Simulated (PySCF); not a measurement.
**NMR shielding calculation, with input and output: C₄H₂₀BSi₄ (charge −1)**

- system: C₄H₂₀BSi₄, charge −1
- method: GIAO PBE0/pcSseg-1 NMR shielding, non-relativistic, gas phase (PySCF 2.14.0)

The geometry comes from this level: GFN2-xTB. Figures and captions count atoms from 1; the log counts them from 0 in places.

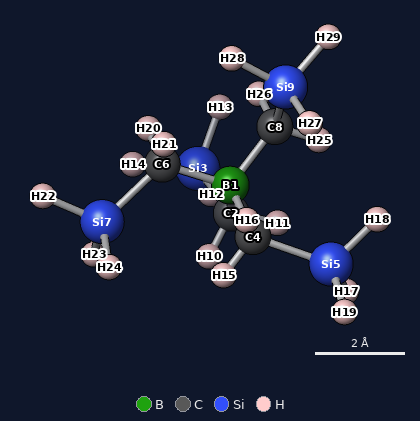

The structure (ball-and-stick view, seen at a tilt; atoms are numbered from 1 in the order of the input). Bond lengths as drawn: B–C 1.66 Å, C–H 1.10 Å, C–Si 1.87 Å and H–Si 1.47 to 1.49 Å.

**Key numbers**

- outcome: converged
- total energy: −1346.544060 hartree
- HOMO: −3.43 eV
- LUMO: 4.10 eV
- isotropic shielding, B: 124.2 ppm
- isotropic shielding, C: 179.2 to 180.6 ppm
- isotropic shielding, Si: 433.1 to 433.5 ppm
- isotropic shielding, H: 28.0 to 32.4 ppm
- hardware: 1 CPU thread, shared host
- wall time: 88 s
- peak memory: 1.5 GiB

**The input**
```
{"job": {"kind": "nmr", "xc": "PBE0", "basis": "pcSseg-1"}, "charge": -1, "multiplicity": 1}
B      0.015711     0.001710    -0.012900
C      0.148694     0.718031    -1.503483
Si     0.726710     2.499237    -1.584662
C     -0.719438    -1.473993    -0.190411
Si     0.166580    -2.798512    -1.175835
C     -0.897492     0.935663     1.008159
Si    -2.666705     1.314859     0.519751
C      1.537101    -0.171166     0.625116
Si     1.724526    -1.023500     2.283295
H     -0.821053     0.664360    -2.013046
H      0.829021     0.116946    -2.118937
H      1.019577     2.942171    -2.974477
H      1.983172     2.786912    -0.866631
H     -0.251534     3.486891    -1.096437
H     -1.702240    -1.319227    -0.652881
H     -0.931321    -1.885863     0.803734
H      0.453865    -2.432369    -2.576025
H      1.444722    -3.255273    -0.603350
H     -0.634455    -4.045478    -1.303969
H     -0.382117     1.890239     1.169900
H     -0.927180     0.453339     1.992976
H     -3.332188     2.250639     1.465185
H     -2.839152     1.953430    -0.796004
H     -3.563256     0.141737     0.521077
H      2.161267    -0.712233    -0.096525
H      1.995534     0.821321     0.713782
H      1.212952    -2.402751     2.345602
H      1.102551    -0.307308     3.414052
H      3.146151    -1.149813     2.702942
```

The first line tells a small driver script what to run in PySCF; the rest is the geometry in Å.

Launch command:
```bash
OMP_NUM_THREADS=1 python <driver script> task.json out
```

**Output**
```
coarse grid: 24328 points
cycle   1  E = -1346.3089884167  dE =  8.854e-02  |g| = 7.981e-01  |ddm| = 4.723e+00
cycle   2  E = -1345.9847714562  dE =  3.242e-01  |g| = 1.315e+00  |ddm| = 3.293e+00
cycle   3  E = -1346.4928464783  dE = -5.081e-01  |g| = 7.446e-02  |ddm| = 2.397e+00
cycle   4  E = -1346.4942185595  dE = -1.372e-03  |g| = 3.583e-02  |ddm| = 1.719e-01
cycle   5  E = -1346.4945647185  dE = -3.462e-04  |g| = 6.812e-03  |ddm| = 5.060e-02
cycle   6  E = -1346.4945775976  dE = -1.288e-05  |g| = 5.338e-04  |ddm| = 9.396e-03
cycle   7  E = -1346.4945776978  dE = -1.002e-07  |g| = 1.538e-04  |ddm| = 1.249e-03
final grid: 211184 points
cycle   8  E = -1346.5440338656  dE = -6.869e-05  |g| = 9.790e-03  |ddm| = 6.270e-02
cycle   9  E = -1346.5440013766  dE =  3.249e-05  |g| = 1.442e-02  |ddm| = 3.178e-02
cycle  10  E = -1346.5440599820  dE = -5.861e-05  |g| = 7.494e-04  |ddm| = 2.020e-02
cycle  11  E = -1346.5440601220  dE = -1.400e-07  |g| = 2.347e-04  |ddm| = 1.670e-03
cycle  12  E = -1346.5440601369  dE = -1.492e-08  |g| = 4.726e-05  |ddm| = 3.076e-04
cycle  13  E = -1346.5440601375  dE = -5.980e-10  |g| = 4.964e-06  |ddm| = 7.294e-05
```

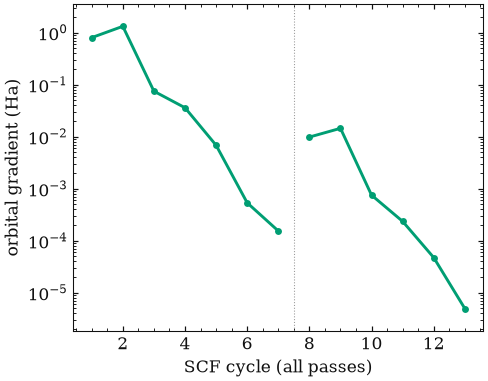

Convergence of the self-consistent field: orbital gradient against the SCF cycle. The dotted line marks the change from a coarse to the final integration grid. The first 7 cycles use a coarse grid, the final grid takes over at cycle 8, and the field converges after 13 cycles in all.

```
converged SCF energy = -1346.5440601375

GIAO shielding tensors (ppm)
atom      isotropic    diamagn.    paramagn.     s11        s22        s33       span
  0 B      124.188     175.684     -51.496    123.783    124.316    124.466      0.683
  1 C      179.988     250.781     -70.793    165.385    180.243    194.338     28.953
  2 Si     433.251     880.218    -446.967    395.904    406.261    497.588    101.684
  3 C      179.211     250.912     -71.700    164.422    181.464    191.748     27.327
  4 Si     433.475     880.272    -446.798    396.208    406.741    497.475    101.268
  5 C      179.837     251.025     -71.187    165.095    181.706    192.711     27.617
  6 Si     433.128     880.320    -447.192    395.464    406.557    497.362    101.899
  7 C      180.607     250.792     -70.185    166.573    180.661    194.585     28.012
  8 Si     433.302     880.289    -446.987    395.430    406.588    497.888    102.458
  9 H       32.172      33.725      -1.553     28.690     30.550     37.277      8.587
 10 H       32.108      33.853      -1.746     26.606     32.085     37.633     11.027
 11 H       28.066      29.231      -1.165     24.397     25.194     34.607     10.211
 12 H       28.023      30.412      -2.389     23.857     27.397     32.815      8.957
 13 H       28.133      30.330      -2.197     23.982     27.460     32.957      8.975
 14 H       32.206      33.881      -1.675     26.745     32.248     37.625     10.880
 15 H       32.146      33.839      -1.692     28.730     30.505     37.204      8.474
 16 H       28.045      30.347      -2.303     23.893     27.229     33.011      9.118
 17 H       28.115      30.393      -2.278     23.958     27.602     32.785      8.827
 18 H       28.062      29.252      -1.190     24.446     25.166     34.572     10.126
 19 H       32.323      33.841      -1.518     28.783     30.692     37.494      8.711
 20 H       32.104      33.895      -1.790     26.546     32.141     37.626     11.079
 21 H       28.062      29.313      -1.250     24.509     25.123     34.554     10.045
 22 H       28.090      30.533      -2.444     24.022     27.612     32.635      8.613
 23 H       28.045      30.326      -2.280     23.968     27.013     33.154      9.186
 24 H       32.367      33.794      -1.427     28.760     30.694     37.646      8.886
 25 H       31.933      33.808      -1.875     26.330     31.978     37.492     11.163
 26 H       28.120      30.456      -2.336     24.010     27.617     32.733      8.723
 27 H       28.037      30.326      -2.289     23.928     27.073     33.109      9.181
 28 H       28.064      29.260      -1.196     24.489     25.135     34.567     10.077
```

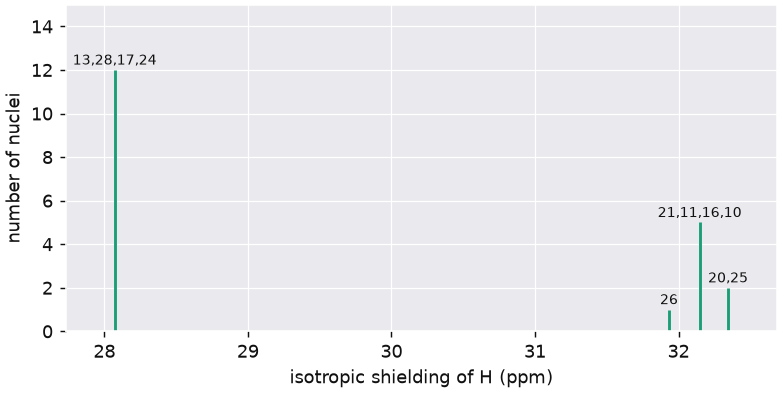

Isotropic shieldings of the hydrogen nuclei in this fixed geometry, labelled by atom number; shielding grows to the right, so chemical shift grows to the left. The least shielded is H13 (28.0 ppm), the most shielded H25 (32.4 ppm).

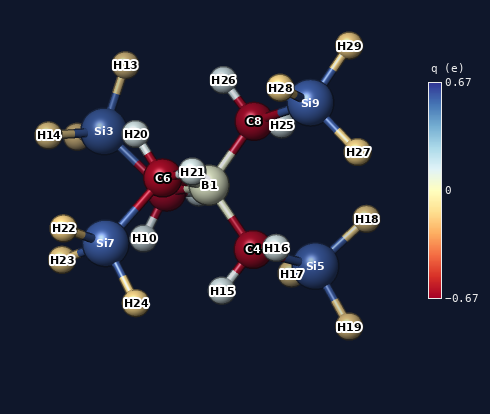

IAO charges, as the colour of each atom (ball-and-stick view, seen at a tilt; atoms are numbered from 1 in the order of the input). By element: B +0.05, C −0.64, Si +0.58 and H −0.16 to +0.13 e.

Hardware used: one thread of Arm Neoverse V2. The machine was shared with other jobs.
